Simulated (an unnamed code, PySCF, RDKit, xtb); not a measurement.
# Which structure has the formula C3H4BeO?, part 2 of 3

Task: start from the formula C3H4BeO, draw up candidate structures, narrow them down in stages, and characterise the one that lies lowest at 298.15 K.

xtb, the unnamed code and PySCF; isolated molecules. The steps go on from the part before.

## (6) The relaxed candidates

| label | spin | r2SCAN-D4/def2-SVP (kcal/mol) | r2SCAN-D4/def2-SVP, relaxed (kcal/mol) | time |
| --- | --- | --- | --- | --- |
| c726a | singlet | 0.0 | 0.0 | 16 s |
| c715a | singlet | 20.6 | 18.9 | 59 s |
| c416a | singlet | 21.5 | 20.2 | 22 s |

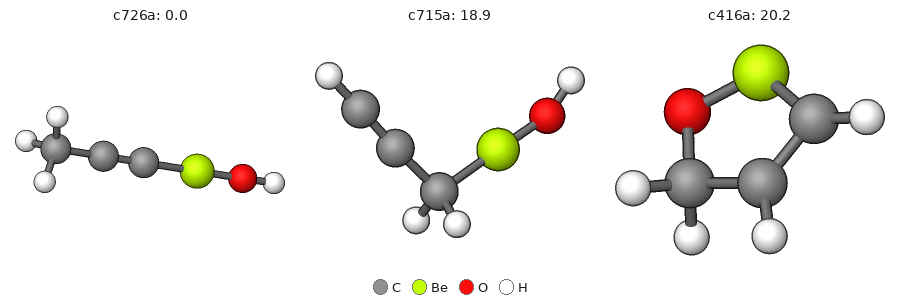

The relaxed structures, with energies at r2SCAN-D4/def2-SVP in kcal/mol.

## (7) Harmonic analysis of the finalists

The lowest few in one piece go on as finalists. Harmonic vibrations at r2SCAN-D4/def2-SVP test each finalist and give the zero-point energy and the thermal terms. The first, c726a:

Contents of input.yaml:

```yaml
crystal:
  periodic: [false, false, false]
  atoms:
    - {symbol: C, position_ang: [-0.144017, 1.363457, -0.810976]}
    - {symbol: C, position_ang: [0.120396, 0.570259, 0.374616]}
    - {symbol: C, position_ang: [0.344345, -0.101655, 1.379015]}
    - {symbol: Be, position_ang: [0.641195, -0.992181, 2.710584]}
    - {symbol: O, position_ang: [0.894620, -1.752054, 3.845422]}
    - {symbol: H, position_ang: [-0.161554, 0.734128, -1.715953]}
    - {symbol: H, position_ang: [-1.118164, 1.874606, -0.739475]}
    - {symbol: H, position_ang: [0.629647, 2.135541, -0.954783]}
    - {symbol: H, position_ang: [1.063674, -2.262903, 4.626505]}
basis:
  gaussian: {orbitals: def2-SVP}
hamiltonian: {xc: r2scan, dispersion: d4}
scf: {lower_state_search: "off"}
phonons: {}
```

The run is started by

```sh
$ dft run input.yaml --threads 1 --pin off --max-ram 2610MiB --events-out events.jsonl --progress --plain --runs-dir runs
```

The log of the run, cut to the lines that bear on the results:

```text
Warning: RAYON_NUM_THREADS=1 ignored (pool sized by the plan → 1); use --threads N
Functional definition: r2SCAN
  name "r2SCAN"
[...]
983 factors; their error is unknown
[...]
mean field -5617.39488124 eV, -206.4354542785 hartree, gradient 1.3e-6 eV, S^2 0.000000; 0 other end points of the search recorded, 0 dependent functions left out
[...]
reference -5617.39489507 eV, -206.4354547869 hartree; 17, 17 occupied and 68, 68 virtual orbitals, 983 factors
[...]
983 factors; their error is unknown
[...]
WARN: phonons: modes at or below zero, which the zero-point energy, F, S and C_V leave out: 2, the lowest at -69.45 cm⁻¹. A minimum has none, and a first-order saddle one
[...]
Atom 7 at     0.629647     2.135541    -0.954783 Å, force     0.000042    -0.000061    -0.000025 eV/Å
Atom 8 at     1.063674    -2.262903     4.626505 Å, force    -0.000124     0.000309    -0.000215 eV/Å
Dipole moment:     0.002750    -0.009780     0.021712 e Å
Vibrations: -69.45 -68.07 109.03 109.06 341.87 341.89 501.94 501.98 502.24 1023.04 1023.05 1029.81 1375.72 1439.57 1439.60 1530.20 2255.57 3022.71 3115.78 3115.79 4138.85 cm⁻¹, zero-point energy 1.668685 eV
Checks for a lower state left out: stability, starts, cluster_reference, orbital_swaps, neighbouring_geometries, increment
```

Run time: 2 min. Hardware: 1 thread of Arm Neoverse V1, shared host.

## (8) c726a is a saddle point: moving off it

The lowest mode of c726a is imaginary, 69i cm⁻¹. The structure is pushed 0.25 Å along it and relaxed again.

Contents of input.yaml:

```yaml
crystal:
  periodic: [false, false, false]
  atoms:
    - {symbol: C, position_ang: [-0.146259, 1.365064, -0.812629]}
    - {symbol: C, position_ang: [0.116733, 0.569988, 0.367835]}
    - {symbol: C, position_ang: [0.343131, -0.103203, 1.368098]}
    - {symbol: Be, position_ang: [0.643848, -0.984680, 2.702710]}
    - {symbol: O, position_ang: [0.895672, -1.728480, 3.853830]}
    - {symbol: H, position_ang: [-0.154765, 0.740837, -1.716590]}
    - {symbol: H, position_ang: [-1.123434, 1.876037, -0.742192]}
    - {symbol: H, position_ang: [0.639587, 2.136553, -0.952339]}
    - {symbol: H, position_ang: [1.085088, -2.463309, 4.483425]}
basis:
  gaussian: {orbitals: def2-SVP}
magnetization: {spin_polarized: false}
hamiltonian: {xc: {name: r2SCAN}, dispersion: d4}
scf: {lower_state_search: "off"}
relax: {f_tol: 0.003}
```

The run is started by

```sh
$ dft run input.yaml --threads 1 --pin off --max-ram 2610MiB --events-out events.jsonl --progress --plain --runs-dir runs
```

The log of the run, cut to the lines that bear on the results:

```text
Warning: RAYON_NUM_THREADS=1 ignored (pool sized by the plan → 1); use --threads N
[...]
Functional definition: r2SCAN
  name "r2SCAN"
[...]
983 factors; their error is unknown
[...]
mean field -5617.35707838 eV, -206.4340650489 hartree, gradient 1.1e-6 eV, S^2 0.000000; 0 other end points of the search recorded, 0 dependent functions left out
[...]
reference -5617.35709213 eV, -206.4340655544 hartree; 17, 17 occupied and 68, 68 virtual orbitals, 983 factors
[...]
Atom 5 at    -0.157904     0.736776    -1.718133 Å, force     0.000026    -0.000075     0.000101 eV/Å
Atom 6 at    -1.117669     1.873886    -0.740737 Å, force    -0.000040    -0.000003    -0.000089 eV/Å
Atom 7 at     0.629885     2.138539    -0.953992 Å, force    -0.000008     0.000048    -0.000173 eV/Å
Atom 8 at     1.076838    -2.445730     4.462631 Å, force     0.000011    -0.000176    -0.000111 eV/Å
Dipole moment:     0.004485    -0.082900    -0.059645 e Å
Checks for a lower state left out: stability, starts, cluster_reference, orbital_swaps, neighbouring_geometries, increment
```

It took 16 s on 1 thread of Arm Neoverse V1, shared host.

The energy changes by -0.01 kcal/mol.

## (9) Zero-point energy and free-energy terms

At 298.15 K and 1 atm, ideal gas, rigid rotor and harmonic oscillator:

| label | SMILES | spin | point group | lowest mode (cm⁻¹) | zero-point (kcal/mol) | G − E (kcal/mol) |
| --- | --- | --- | --- | --- | --- | --- |
| c726a | CC#[C][Be][OH] | singlet | Cs | 8i | 38.6 | 20.2 |
| c715a | C#C[CH2][Be][OH] | singlet | Cs | 68 | 37.5 | 18.5 |
| c416a | [Be]1[CH]=CC[O]1 | singlet | Cs | 316 | 41.1 | 24.3 |

c726a keeps an imaginary mode, a small one that points to a nearly free motion; the harmonic terms are rough for it.

## (10) Last filter: a higher level

Each finalist gets a single point at CCSD(T)/def2-SVP + MP2/def2-TZVPP - MP2/def2-SVP.

c726a, CCSD(T)/def2-SVP:

Contents of input.yaml:

```yaml
basis:
  gaussian:
    orbitals: def2-SVP
crystal:
  periodic: [false, false, false]
  atoms:
    - {symbol: C, position_ang: [-0.142462, 1.364786, -0.812203]}
    - {symbol: C, position_ang: [0.122431, 0.570366, 0.372387]}
    - {symbol: C, position_ang: [0.346829, -0.101857, 1.376535]}
    - {symbol: Be, position_ang: [0.644219, -0.992359, 2.707663]}
    - {symbol: O, position_ang: [0.897435, -1.735601, 3.857995]}
    - {symbol: H, position_ang: [-0.157904, 0.736776, -1.718133]}
    - {symbol: H, position_ang: [-1.117669, 1.873886, -0.740737]}
    - {symbol: H, position_ang: [0.629885, 2.138539, -0.953992]}
    - {symbol: H, position_ang: [1.076838, -2.445730, 4.462631]}
magnetization:
  spin_polarized: false
  initial_magnetization: 0
correlation:
  method: ccsd_t
  frozen_orbitals: {H: 0, O: 1, C: 1, Be: 0}
```

The run is started by

```sh
$ dft run input.yaml --threads 1 --pin off --max-ram 2610MiB --events-out events.jsonl --progress --plain --runs-dir runs
```

The log of the run, cut to the lines that bear on the results:

```text
Warning: RAYON_NUM_THREADS=1 ignored (pool sized by the plan → 1); use --threads N
Functional definition: HF
  name "HF"
[...]
905 factors; integrals over basis functions are off by at most 1.1e-3 eV
[...]
mean field -5586.58435898 eV, -205.3031884698 hartree, gradient 2.7e-6 eV, S^2 0.000000; 0 other end points of the search recorded, 0 dependent functions left out
4 core orbitals not correlated: weight in the atoms' cores, before any rotation towards them, 1.000 or more for the frozen orbitals, at most 0.000 for the correlated occupied ones
reference -5586.58435898 eV, -205.3031884698 hartree; 13, 13 occupied and 68, 68 virtual orbitals, 905 factors
second order -16.51365954 eV of doubles, -0.00000000 eV of singles
cycle   1  -16.72057573 eV  change   -2.1e-1 eV  update   1.0e-1
[...]
cycle   9  -17.31056170 eV  change   -2.0e-5 eV  update   1.7e-5
perturbative correction -0.57288536 eV, -0.0210531485 hartree
Total energy: -5604.46780604 eV, -205.9603930274 hartree
```

It took 7.2 s on 1 thread of Arm Neoverse V1, shared host.

## (11) c726a at MP2/def2-TZVPP

Changes to input.yaml since step 10:

```diff
@@ -1,4 +1 @@
-basis:
-  gaussian:
-    orbitals: def2-SVP
 crystal:
@@ -15,7 +12,7 @@
     - {symbol: H, position_ang: [1.076838, -2.445730, 4.462631]}
-magnetization:
-  spin_polarized: false
-  initial_magnetization: 0
+basis:
+  gaussian:
+    orbitals: def2-TZVPP
 correlation:
-  method: ccsd_t
+  method: mp2
   frozen_orbitals: {H: 0, O: 1, C: 1, Be: 0}
```

The run is started by

```sh
$ dft run input.yaml --threads 1 --pin off --max-ram 2610MiB --events-out events.jsonl --progress --plain --runs-dir runs
```

The log of the run, cut to the lines that bear on the results:

```text
Warning: RAYON_NUM_THREADS=1 ignored (pool sized by the plan → 1); use --threads N
Functional definition: HF
  name "HF"
[...]
1241 factors; integrals over basis functions are off by at most 1.0e-3 eV
[...]
mean field -5593.10614696 eV, -205.5428597571 hartree, gradient 3.4e-6 eV, S^2 0.000000; 0 other end points of the search recorded, 0 dependent functions left out
4 core orbitals not correlated: weight in the atoms' cores, before any rotation towards them, 1.000 or more for the frozen orbitals, at most 0.000 for the correlated occupied ones
reference -5593.10614696 eV, -205.5428597571 hartree; 13, 13 occupied and 182, 182 virtual orbitals, 1241 factors
second order -21.26197978 eV of doubles, -0.00000000 eV of singles
Total energy: -5614.36812674 eV, -206.3242231023 hartree
```

It took 4.8 s on 1 thread of Arm Neoverse V1, shared host.

## (12) c715a at CCSD(T)/def2-SVP

Contents of input.yaml:

```yaml
basis:
  gaussian: {orbitals: def2-SVP}
crystal:
  periodic: [false, false, false]
  atoms:
    - {symbol: C, position_ang: [-2.046816, -0.779582, 1.223870]}
    - {symbol: C, position_ang: [-0.908926, -0.959621, 0.826141]}
    - {symbol: C, position_ang: [0.446672, -1.088418, 0.325773]}
    - {symbol: Be, position_ang: [0.901411, 0.409822, -0.319524]}
    - {symbol: O, position_ang: [1.299677, 1.636775, -0.858283]}
    - {symbol: H, position_ang: [-3.049890, -0.652506, 1.584300]}
    - {symbol: H, position_ang: [1.132193, -1.393369, 1.139112]}
    - {symbol: H, position_ang: [0.501989, -1.883163, -0.442195]}
    - {symbol: H, position_ang: [1.233066, 2.550650, -1.114727]}
correlation: {method: ccsd_t, frozen_orbitals: {H: 0, O: 1, C: 1, Be: 0}}
```

The run is started by

```sh
$ dft run input.yaml --threads 1 --pin off --max-ram 2610MiB --events-out events.jsonl --progress --plain --runs-dir runs
```

The log of the run, cut to the lines that bear on the results:

```text
Warning: RAYON_NUM_THREADS=1 ignored (pool sized by the plan → 1); use --threads N
Functional definition: HF
  name "HF"
[...]
904 factors; integrals over basis functions are off by at most 1.2e-3 eV
[...]
mean field -5585.69991930 eV, -205.2706859110 hartree, gradient 2.5e-6 eV, S^2 0.000000; 0 other end points of the search recorded, 0 dependent functions left out
4 core orbitals not correlated: weight in the atoms' cores, before any rotation towards them, 1.000 or more for the frozen orbitals, at most 0.000 for the correlated occupied ones
reference -5585.69991930 eV, -205.2706859110 hartree; 13, 13 occupied and 68, 68 virtual orbitals, 904 factors
second order -16.55727261 eV of doubles, -0.00000000 eV of singles
cycle   1  -16.78183274 eV  change   -2.2e-1 eV  update   1.0e-1
[...]
cycle   9  -17.36488804 eV  change   -1.1e-5 eV  update   2.0e-5
perturbative correction -0.56945020 eV, -0.0209269089 hartree
Total energy: -5603.63425755 eV, -205.9297606852 hartree
```

It took 7.2 s on 1 thread of Arm Neoverse V1, shared host.

## (13) Free energies and the winner

Energies in kcal/mol from c726a; G adds the thermal terms to the CCSD(T)/def2-SVP + MP2/def2-TZVPP - MP2/def2-SVP energy. The columns left of the relaxed level are at the tight-binding geometries.

| label | SMILES | spin | GFN2-xTB | HF/STO-3G | r2SCAN-D4/def2-SVP | r2SCAN-D4/def2-SVP, relaxed | HF/def2-SVP | MP2/def2-SVP | CCSD(T)/def2-SVP + MP2/def2-TZVPP - MP2/def2-SVP | G | share at equilibrium | T1 |
| --- | --- | --- | --- | --- | --- | --- | --- | --- | --- | --- | --- | --- |
| c726a | CC#[C][Be][OH] | singlet | 0.0 | 0.0 | 0.0 | 0.0 | 0.0 | 0.0 | 0.0 | 0.0 | 100.0 % | 0.013 |
| c715a | C#C[CH2][Be][OH] | singlet | 17.6 | 21.8 | 20.6 | 18.9 | 20.4 | 19.4 | 16.7 | 15.0 | < 0.1 % | 0.013 |
| c416a | [Be]1[CH]=CC[O]1 | singlet | 10.3 | 9.2 | 21.5 | 20.2 | 30.1 | 29.3 | 20.6 | 24.7 | < 0.1 % | 0.014 |

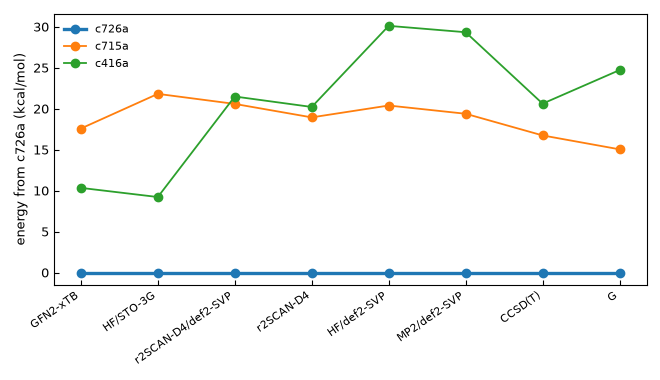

The finalists at each level, measured from c726a.

Lowest found: c726a, `CC#[C][Be][OH]`, a singlet of point group Cs. Bond lengths: C1–C2 1.451 Å, C2–C3 1.229 Å, C3–Be4 1.629 Å, Be4–O5 1.393 Å, C1–H6 1.102 Å, C1–H7 1.102 Å, C1–H8 1.102 Å, O5–H9 0.950 Å. Angles: C1–C2–C3 180.0°, C2–C3–Be4 180.0°, C3–Be4–O5 179.1°, C2–C1–H6 111.2°, C2–C1–H7 111.2°, C2–C1–H8 111.2°, Be4–O5–H9 163.6°, H6–C1–H7 107.7°, H6–C1–H8 107.7°, H7–C1–H8 107.7°.

```xyz
9

C    -0.1425    1.3648   -0.8122
C     0.1224    0.5704    0.3724
C     0.3468   -0.1019    1.3765
Be    0.6442   -0.9924    2.7077
O     0.8974   -1.7356    3.8580
H    -0.1579    0.7368   -1.7181
H    -1.1177    1.8739   -0.7407
H     0.6299    2.1385   -0.9540
H     1.0768   -2.4457    4.4626
```

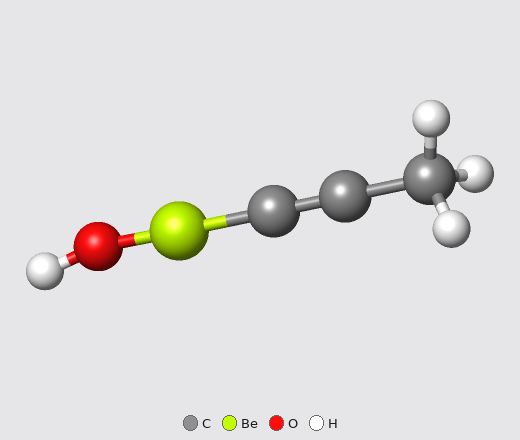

The lowest structure found, seen from a chosen angle (carbon grey, beryllium green, oxygen red, hydrogen white).

## (14) Density, orbitals and dipole (PBE0/def2-TZVPD)

Contents of input.yaml:

```yaml
crystal:
  periodic: [false, false, false]
  atoms:
    - {symbol: C, position_ang: [-0.142462, 1.364786, -0.812203]}
    - {symbol: C, position_ang: [0.122431, 0.570366, 0.372387]}
    - {symbol: C, position_ang: [0.346829, -0.101857, 1.376535]}
    - {symbol: Be, position_ang: [0.644219, -0.992359, 2.707663]}
    - {symbol: O, position_ang: [0.897435, -1.735601, 3.857995]}
    - {symbol: H, position_ang: [-0.157904, 0.736776, -1.718133]}
    - {symbol: H, position_ang: [-1.117669, 1.873886, -0.740737]}
    - {symbol: H, position_ang: [0.629885, 2.138539, -0.953992]}
    - {symbol: H, position_ang: [1.076838, -2.445730, 4.462631]}
basis:
  gaussian:
    orbitals: def2-TZVPD
hamiltonian:
  xc: {name: PBE0}
output: {forces: true, orbitals: {seedname: orbitals}}
```

The run is started by

```sh
$ dft run input.yaml --threads 1 --pin off --max-ram 2610MiB --events-out events.jsonl --progress --plain --runs-dir runs
```

The log of the run, cut to the lines that bear on the results:

```text
Warning: RAYON_NUM_THREADS=1 ignored (pool sized by the plan → 1); use --threads N
Functional definition: PBE0
  name "PBE0"
[...]
1067 factors; their error is unknown
[...]
mean field -5620.29196666 eV, -206.5419202041 hartree, gradient 2.2e-5 eV, S^2 0.000000; 0 other end points of the search recorded, 0 dependent functions left out
[...]
reference -5620.29200967 eV, -206.5419217847 hartree; 17, 17 occupied and 192, 192 virtual orbitals, 1067 factors
[...]
Atom 4 at     0.897435    -1.735601     3.857995 Å, force     0.024044    -0.051174     0.131612 eV/Å
Atom 5 at    -0.157904     0.736776    -1.718133 Å, force     0.010087     0.145968     0.263857 eV/Å
Atom 6 at    -1.117669     1.873886    -0.740737 Å, force     0.260791    -0.151297     0.008188 eV/Å
Atom 7 at     0.629885     2.138539    -0.953992 Å, force    -0.195715    -0.220371     0.063821 eV/Å
Atom 8 at     1.076838    -2.445730     4.462631 Å, force    -0.062935     0.204335    -0.263407 eV/Å
Dipole moment:    -0.005064    -0.046976    -0.093963 e Å
```

Wall time 9 s (1 thread of Arm Neoverse V1, shared host).

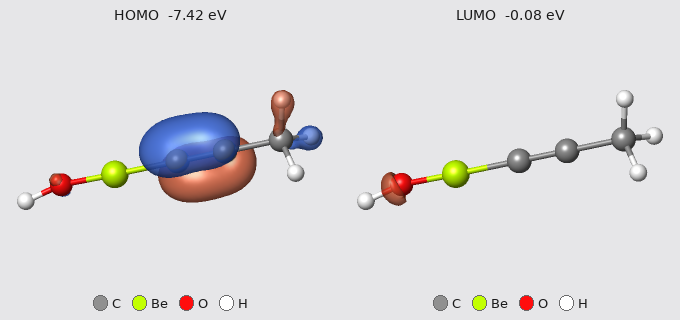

Frontier orbitals of this run, surfaces at ±0.2 Å^-3/2.

[end of part 2 of 3]
